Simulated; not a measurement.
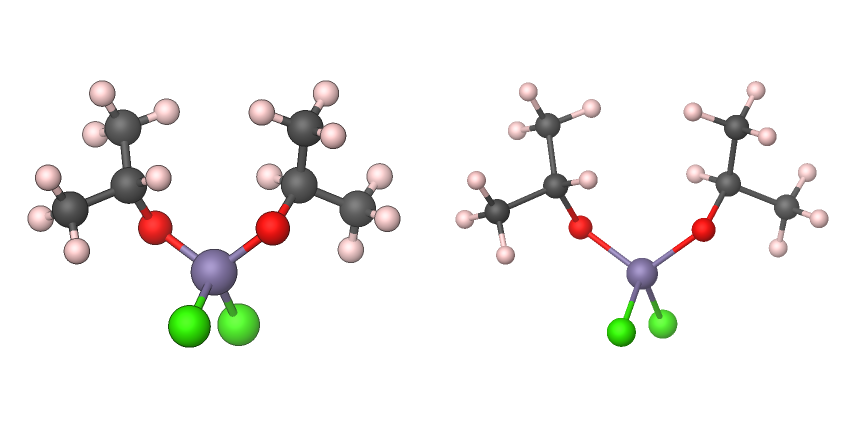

Both panels show the same species. Colours: carbon dark grey, oxygen red, germanium purple, chlorine green, hydrogen pink.

The computed structure is the end point of a PBE-D4/def2-SVP optimisation. No frequency run is at hand to confirm it as a minimum.

> Which formula does it have?

C₆H₁₄Cl₂GeO₂, 25 atoms: 6 carbon, 14 hydrogen, 2 chlorine, 1 germanium and 2 oxygen.

> Write the SMILES.

CC(C)[O][Ge]([Cl])([Cl])[O]C(C)C

> What is the point group of this geometry?

C2.

Cost: the run behind this (25 atoms in its input) needed 7 s of wall time on one NVIDIA H100 GPU, with 11 threads of AMD EPYC 7R13. The host was shared with other jobs. The program was a development build.
